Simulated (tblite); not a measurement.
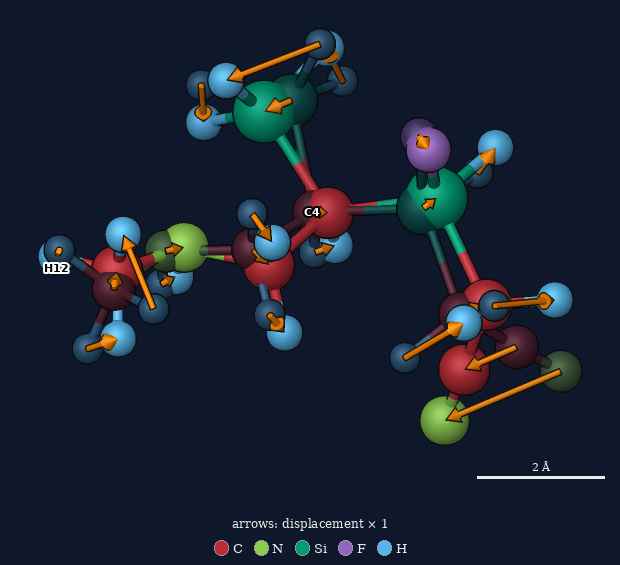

A relaxation of C5H13FN2Si2. The starting structure is drawn faded, the final one solid; orange arrows show the displacements, at their true length. The two geometries are superimposed by the best rigid fit.

A ball-and-stick model, seen at a tilt.

Level of theory: GFN2-xTB geometry optimisation, gas phase in tblite 0.8.0. 

Question: What did the optimiser do to the structure, and how much energy did it gain?

Answer: The largest move after the best rigid fit is that of an N atom, 2.00 Å. Largest moves by element: N 2.00 Å, H 1.63 Å, C 0.91 Å, Si 0.49 Å, F 0.32 Å. Some distances before and after: N–Si 3.243 → 2.595 Å, C–Si 1.857 → 1.923 Å, F–Si 1.682 → 1.621 Å, C–H 1.127 → 1.094 Å. Bond angles that change, for instance: Si–C–Si 104.5° → 116.3°, C–Si–H 104.9° → 116.4°, C–C–Si 114.1° → 103.1°. Among other motions, groups turn about C–Si by about 70°, C–N by about 60°, C–Si by about 40°. After 213 geometry steps the energy has fallen by 0.868 eV.

Run time: the GFN2-xTB geometry optimisation behind this (23 atoms in its input) took 4.2 s on one thread of Arm Neoverse N1, with a peak memory of 0.19 GiB. The host was shared with other jobs, which can slow a run.
